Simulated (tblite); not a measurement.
# Molecular dynamics of C2H8N2Zn (part 1 of 2)

System: C2H8N2Zn.
Method: GFN1-xTB, R-SCC (tblite 0.8.0).

A bond length was changed on purpose from its optimised value.

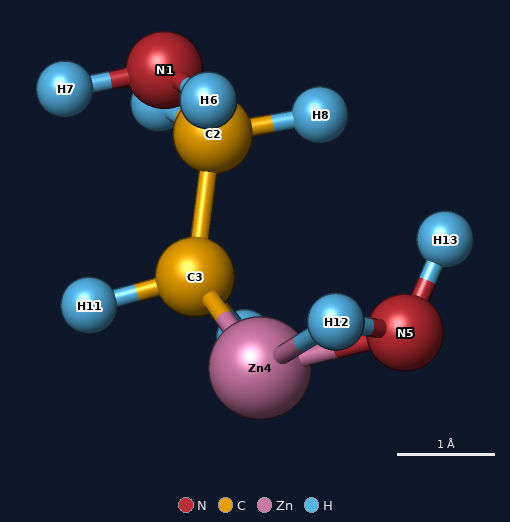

The starting structure (ball-and-stick view, seen at a tilt; atoms are numbered from 1 in the order of the input). Sticks mark near contacts.

## Input (run.py)
```python
"""GFN1-xTB molecular dynamics with ASE"""
import json
import numpy as np
from ase import Atom, Atoms
from tblite.ase import TBLite
from ase.units import kcal, mol as mol_
from ase.units import Debye
from ase import units
from ase.md.velocitydistribution import MaxwellBoltzmannDistribution, Stationary, ZeroRotation
from ase.md.bussi import Bussi

system = Atoms([
    Atom("N", (-1.666500, 0.180900, -0.251500)),
    Atom("C", (-0.831900, -0.923900, -0.089000)),
    Atom("C", (0.279400, -0.589400, 0.855600)),
    Atom("Zn", (1.436500, 0.573900, 0.623600)),
    Atom("N", (1.980700, 1.134600, -0.947900)),
    Atom("H", (-1.151200, 1.052500, -0.609600)),
    Atom("H", (-2.085600, 0.491600, 0.671700)),
    Atom("H", (-0.366200, -1.191700, -1.080600)),
    Atom("H", (-1.405300, -1.764900, 0.349300)),
    Atom("H", (1.095666, -1.529079, 0.959104)),
    Atom("H", (-0.094300, -0.376000, 1.905500)),
    Atom("H", (1.480800, 1.988500, -0.567000)),
    Atom("H", (1.422600, 0.832800, -1.795000)),
])
start = system.get_positions()

system.calc = TBLite(
    method="GFN1-xTB",
    charge=0,
    multiplicity=1,
    max_iterations=500,
    mixer_damping=0.05,
    electronic_temperature=500,
    verbosity=0,
)
MaxwellBoltzmannDistribution(system, temperature_K=300, rng=np.random.default_rng(306))
Stationary(system)
ZeroRotation(system)
dyn = Bussi(system, timestep=0.5 * units.fs, temperature_K=600, taut=50 * units.fs, rng=np.random.default_rng(306), trajectory="md.traj", logfile="-", loginterval=10)
dyn.run(600)
print(f"Potential energy: {system.get_potential_energy() / (kcal / mol_):.6f} kcal/mol")
print(f"Dipole: {np.linalg.norm(system.get_dipole_moment()) / Debye:.4f} D")
for a, q in zip(system, system.get_charges()):
    print(f"{a.symbol}{a.index + 1} {q:+.4f}")
print("Final positions (angstrom):")
for a in system:
    print(f"{a.symbol:<2} {a.x:12.6f} {a.y:12.6f} {a.z:12.6f}")
json.dump(dict(energy=system.get_potential_energy(), forces=system.get_forces().tolist(), dipole=system.get_dipole_moment().tolist(), charges=system.get_charges().tolist(),
               symbols=system.get_chemical_symbols(), start=start.tolist(), final=system.positions.tolist()), open("results.json", "w"))
```

Run as:
```bash
python run.py
```

## The program's output
```
Time[ps]      Etot[eV]     Epot[eV]     Ekin[eV]    T[K]
0.0000        -423.5271    -424.0955       0.5684   338.2
0.0050        -423.5600    -424.6994       1.1393   678.0
0.0100        -423.3745    -425.8774       2.5029  1489.5
0.0150        -423.2029    -426.4950       3.2921  1959.1
0.0200        -423.5735    -425.9366       2.3631  1406.3
0.0250        -423.5540    -425.4375       1.8835  1120.9
0.0300        -423.6624    -425.5702       1.9077  1135.3
0.0350        -423.7805    -425.1253       1.3448   800.3
0.0400        -423.7472    -425.0446       1.2975   772.1
0.0450        -423.7164    -425.0304       1.3140   782.0
0.0500        -423.7735    -424.9417       1.1682   695.2
0.0550        -423.9981    -424.8640       0.8659   515.3
0.0600        -424.0347    -424.8658       0.8311   494.6
0.0650        -424.0905    -424.8761       0.7856   467.5
0.0700        -424.0686    -424.8484       0.7799   464.1
0.0750        -424.1335    -425.0792       0.9457   562.8
0.0800        -424.2987    -424.9520       0.6533   388.8
0.0850        -424.2912    -425.0494       0.7582   451.2
0.0900        -424.1760    -424.7259       0.5499   327.2
0.0950        -424.2535    -424.8483       0.5948   354.0
0.1000        -424.0446    -424.6241       0.5795   344.9
0.1050        -423.9389    -424.7389       0.8000   476.1
0.1100        -423.7990    -424.5738       0.7748   461.1
0.1150        -423.7015    -424.8204       1.1190   665.9
0.1200        -423.8339    -424.7088       0.8749   520.6
0.1250        -423.6832    -424.7888       1.1057   658.0
0.1300        -423.6023    -424.7487       1.1464   682.2
0.1350        -423.4464    -425.1144       1.6680   992.6
0.1400        -423.5780    -425.0202       1.4423   858.3
0.1450        -423.5542    -424.9612       1.4070   837.3
0.1500        -423.4084    -424.9020       1.4936   888.9
0.1550        -423.4086    -424.6069       1.1983   713.1
0.1600        -423.6448    -424.6909       1.0461   622.5
0.1650        -423.6679    -425.0066       1.3386   796.6
0.1700        -423.7712    -425.3693       1.5981   951.0
0.1750        -423.8389    -425.5283       1.6894  1005.4
0.1800        -424.0540    -425.7226       1.6686   993.0
0.1850        -424.0492    -425.4404       1.3912   827.9
0.1900        -423.9057    -425.7356       1.8298  1088.9
0.1950        -424.0984    -426.0824       1.9840  1180.7
0.2000        -424.2025    -426.1497       1.9472  1158.8
0.2050        -424.1678    -426.3101       2.1422  1274.9
0.2100        -424.3816    -426.1155       1.7339  1031.8
0.2150        -424.4513    -425.9521       1.5007   893.1
0.2200        -424.4759    -425.6947       1.2187   725.3
0.2250        -424.5611    -426.4140       1.8528  1102.6
0.2300        -424.3909    -426.1890       1.7981  1070.1
0.2350        -424.4793    -426.2741       1.7948  1068.1
0.2400        -424.5376    -425.7652       1.2277   730.6
0.2450        -424.5988    -425.5380       0.9392   558.9
0.2500        -424.6182    -425.8356       1.2174   724.5
0.2550        -424.5705    -426.1576       1.5871   944.5
0.2600        -424.6543    -425.9459       1.2917   768.7
0.2650        -424.7625    -425.8298       1.0673   635.2
0.2700        -424.7820    -426.0724       1.2904   767.9
0.2750        -424.9255    -425.8557       0.9302   553.6
0.2800        -424.9347    -425.6447       0.7101   422.6
0.2850        -425.0600    -426.0518       0.9918   590.2
0.2900        -425.1174    -426.1800       1.0626   632.4
0.2950        -425.1625    -425.9296       0.7671   456.5
0.3000        -425.0846    -425.8102       0.7256   431.8
Potential energy: -9819.415409 kcal/mol
Dipole: 4.8674 D
N1 -0.4873
C2 +0.1127
C3 -0.1523
Zn4 +0.3364
N5 -0.6232
H6 +0.1949
H7 +0.1808
H8 +0.0110
H9 +0.0214
H10 +0.0358
H11 +0.0269
H12 +0.1634
H13 +0.1794
Final positions (angstrom):
N     -1.811425    -0.950535    -0.616196
C     -1.328084    -0.765816     0.763743
C      0.081447    -0.841769     0.878272
Zn     1.311450     0.651438     0.268805
N      3.200103     2.094004     0.007276
H     -2.538403    -1.617984    -0.430159
H     -1.083928    -1.495412    -1.187941
H     -1.849817    -1.570484     1.365465
H     -1.648455     0.202614     1.132357
H      0.684691    -1.650575     0.442352
H      0.366217    -0.859584     1.998250
H      2.487679     2.855516     0.158759
H      3.929710     2.124386     0.730324
```

## Trajectory as extended XYZ (Å, eV, eV/Å), 16 of the 61 frames kept, from step=0 to step=600
```
13
Properties=species:S:1:pos:R:3:forces:R:3 step=0 time_fs=0.0 energy=-424.09546 temperature=338.2
N    -1.6665    0.1809   -0.2515   -1.7600   3.7176   0.2074
C    -0.8319   -0.9239   -0.0890    1.3513  -1.5297  -0.3170
C     0.2794   -0.5894    0.8556   -4.1947  -8.2394   4.1831
Zn    1.4365    0.5739    0.6236    6.4028   6.0819  -0.4467
N     1.9807    1.1346   -0.9479   -0.0263   1.8827  -2.2961
H    -1.1512    1.0525   -0.6096   -0.6053  -1.7401   0.5380
H    -2.0856    0.4916    0.6717    0.6545  -0.6586  -1.2657
H    -0.3662   -1.1917   -1.0806   -0.6986  -0.0860   0.6388
H    -1.4053   -1.7649    0.3493   -0.0037   0.1059  -0.5877
H     1.0957   -1.5291    0.9591   -2.1343   1.6214  -0.0633
H    -0.0943   -0.3760    1.9055   -0.0998  -0.9199  -0.8455
H     1.4808    1.9885   -0.5670    0.6016  -0.5187  -1.1717
H     1.4226    0.8328   -1.7950    0.5127   0.2831   1.4266
13
Properties=species:S:1:pos:R:3:forces:R:3 step=40 time_fs=20.0 energy=-425.93663 temperature=1406.3
N    -1.7746    0.2522   -0.3531    1.5792  -0.1566   1.2410
C    -0.9398   -1.0542   -0.0630    0.3091   1.9074  -0.7824
C     0.0112   -1.0350    1.1987   -1.0957  -0.8873  -1.7551
Zn    1.5430    0.6282    0.6183   -0.5243  -0.1122   0.3612
N     2.0429    1.3929   -1.1127   -0.9616  -0.6199  -0.1335
H    -1.1778    1.1284   -0.5892   -0.8348  -2.0529   0.6630
H    -2.3012    0.4589    0.5348    0.7484  -0.1789  -1.1456
H    -0.2922   -1.2561   -0.9579   -0.8011   0.1584   0.3530
H    -1.7107   -1.8341    0.0287    0.2860   0.1085   0.0291
H     0.2870   -2.1191    1.2985    0.5017   0.9293  -0.2099
H    -0.7199   -0.9464    1.9722   -0.0523   0.7711   1.2180
H     1.6056    2.2668   -1.4885    0.2482  -1.2191   0.6531
H     1.4198    0.5652   -1.3192    0.5973   1.3522  -0.4919
13
Properties=species:S:1:pos:R:3:forces:R:3 step=80 time_fs=40.0 energy=-425.04464 temperature=772.1
N    -1.6986    0.1351   -0.3190    0.8373   2.9528   0.2406
C    -1.0962   -1.0921   -0.0101   -0.4030  -1.9703  -0.3978
C    -0.5478   -1.4297    1.3226   -0.8319   4.0484  -0.9523
Zn    1.6440    0.6954    0.6274   -0.6397  -0.2243   0.0593
N     2.0988    1.5646   -1.3136   -0.0239   0.3120  -0.7241
H    -0.8696    0.8387   -0.3746   -2.0466  -0.9208   0.4276
H    -2.4183    0.3932    0.3754    0.8036   0.1219  -0.3761
H    -0.3345   -1.2337   -0.7648    0.6002  -0.2749  -0.3638
H    -1.8404   -1.8625   -0.2463   -0.3629  -0.4294  -0.0219
H     0.0717   -2.1896    1.3449    2.8119  -3.7987   0.1114
H    -0.8162   -1.0284    2.2447   -0.8898   0.6909   1.0993
H     1.7976    2.5497   -1.5551    0.0000  -1.8244   0.3057
H     1.6626    0.8325   -1.9230    0.1448   1.3168   0.5921
13
Properties=species:S:1:pos:R:3:forces:R:3 step=120 time_fs=60.0 energy=-424.86577 temperature=494.6
N    -1.6248    0.1198   -0.2303    1.7479  -1.0648   0.0680
C    -1.2491   -1.3307   -0.0857   -0.2732   0.8568   1.5365
C    -0.8094   -1.5115    1.3861   -1.3494   2.1452  -2.3057
Zn    1.7030    0.7438    0.6373   -0.3329  -0.5764  -0.3569
N     2.2107    1.6662   -1.4952   -1.5203   0.7720   0.5656
H    -0.7094    0.6129    0.0680   -2.0319  -0.4660  -0.1994
H    -2.3992    0.2180    0.4244    0.4626   0.6425   0.0659
H    -0.5046   -1.5987   -0.8083    0.8386   0.0160  -0.3162
H    -2.1145   -1.9400   -0.3715   -0.2459   0.0533   0.3866
H    -0.2789   -2.3097    1.7398    1.2526  -1.8892   0.5072
H    -1.4583   -1.0179    2.0916   -0.0018   0.0670   0.1314
H     1.6296    2.3419   -0.9137    0.8821  -0.4547  -1.1616
H     1.6121    1.4743   -2.3349    0.5718  -0.1016   1.0786
13
Properties=species:S:1:pos:R:3:forces:R:3 step=160 time_fs=80.0 energy=-424.95201 temperature=388.8
N    -1.5429    0.0492   -0.1985    1.2712  -0.9506  -1.0783
C    -1.3808   -1.4360   -0.0178   -0.3033   0.9502  -1.2774
C    -0.9699   -1.5333    1.3613    0.1062  -1.0784   1.5173
Zn    1.7356    0.7610    0.6263   -0.2752   0.0232  -0.2847
N     2.2659    1.7886   -1.4946   -1.1964   0.7504  -0.2054
H    -0.6498    0.4790    0.1935   -1.7399  -0.4106  -0.2329
H    -2.4052    0.2507    0.2726    0.0935   0.7329   0.5011
H    -0.6521   -1.8775   -0.7236   -0.0971   0.4182   0.1572
H    -2.3490   -1.9422   -0.2488    0.2687   0.4522   0.2059
H    -0.4732   -2.4969    1.5945   -0.3089   0.8564   0.4570
H    -1.7044   -1.0670    2.0695    1.0789  -0.6742  -0.4024
H     2.0202    2.8194   -1.5773    0.3496  -1.5573   0.3109
H     1.4560    1.2964   -1.9366    0.7527   0.4875   0.3316
13
Properties=species:S:1:pos:R:3:forces:R:3 step=200 time_fs=100.0 energy=-424.62413 temperature=344.9
N    -1.5333    0.0001   -0.3330    1.4717   0.3945   0.4061
C    -1.4888   -1.3699    0.0686    0.5698  -2.3690  -0.9692
C    -1.0377   -1.7189    1.4630    1.3852   0.4901   0.5079
Zn    1.7503    0.7749    0.6012   -0.1905   0.1313   0.0729
N     2.2930    1.8418   -1.3998   -0.8446   0.8295  -1.3859
H    -0.5941    0.3809   -0.0130   -1.5929   0.1545  -0.2675
H    -2.3578    0.4096    0.0593    0.0524   0.8179   0.4594
H    -0.8204   -1.8524   -0.7156   -0.5457  -0.0622   0.9620
H    -2.4972   -1.8167   -0.0822    0.2522   0.2170   0.0145
H    -0.1973   -2.5320    1.6467   -1.9868   1.9094  -0.2881
H    -1.3516   -0.9727    2.2649    0.6566  -1.3748  -0.9252
H     2.3314    2.7988   -1.8626    0.0914  -1.2245   1.2241
H     1.3598    1.5083   -1.7179    0.6813   0.0864   0.1890
13
Properties=species:S:1:pos:R:3:forces:R:3 step=240 time_fs=120.0 energy=-424.70880 temperature=520.6
N    -1.5118   -0.0353   -0.4346    1.7481  -1.6825   0.3412
C    -1.6392   -1.4471    0.1424    1.2147   0.8775   0.0962
C    -0.9716   -1.7035    1.4926    1.5930  -0.7926  -0.0123
Zn    1.7562    0.7989    0.5689   -0.4240  -0.4784  -0.1963
N     2.3096    1.8102   -1.3337   -0.5012   1.4833   1.4183
H    -0.4850    0.2519   -0.3652   -1.7158  -0.1386   0.2143
H    -2.1518    0.5042    0.1134    0.2206   0.7852   0.3270
H    -1.2450   -2.1469   -0.6248   -0.2102   0.2797   0.4958
H    -2.7126   -1.5058    0.1865   -0.6326  -0.5799   0.2772
H    -0.1992   -2.6038    1.5902   -1.8038   2.0399  -0.3498
H    -1.1144   -1.1386    2.4557   -0.1442  -0.5365  -1.4584
H     2.4235    2.5688   -0.5799    0.0937  -0.8653  -1.5846
H     1.4513    2.1075   -1.8381    0.5618  -0.3918   0.4315
```

Cost: the tblite run behind this (13 atoms in its input) took 9.1 s (wall time) on one thread of AMD EPYC (Zen 3). The host was shared with other jobs, which can slow a run.
